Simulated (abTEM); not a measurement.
# How SnO diffracts electrons along [100]

SnO, tetragonal, space group P4/nmm (No. 129); a = 3.857 Å and c = 5.004 Å. A parallel beam of 300 keV electrons enters along [100]; the intensities behind ever thicker crystals come from a multislice simulation (abTEM), averaged over 3 snapshots of vibrating atoms. Each diffracted beam stands for itself alone; its equivalents by symmetry are as strong.

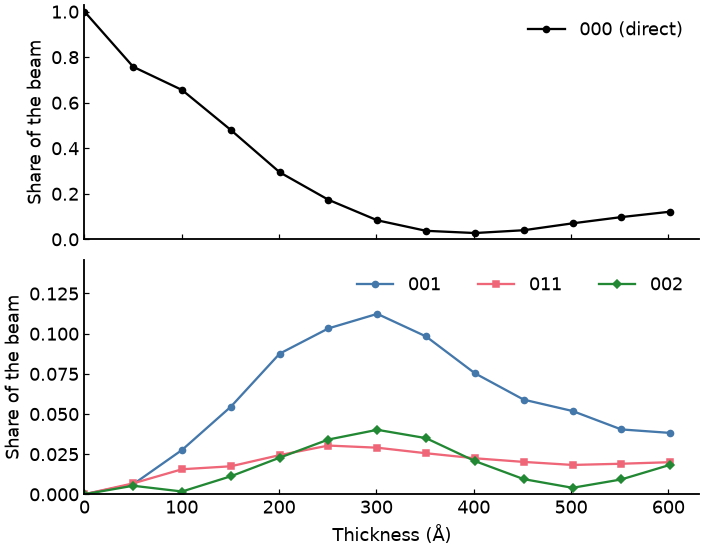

The direct beam falls to 3 % near 401 Å and is back at 12 % near 602 Å. Electrons scatter so strongly that those in the diffracted beams are scattered back again; in thick crystals intensity swings to and fro between the beams. The strongest diffracted beam, 001, reaches 11.2 % at 301 Å. The potential includes the change by bonding. With free atoms instead, the largest difference among the thicknesses shown is on 000 at 251 Å: 11.7 instead of 17.3 %.

Run time: 42 s on 1 thread of Arm Neoverse V2, shared host (abTEM, diffraction pattern, SnO).
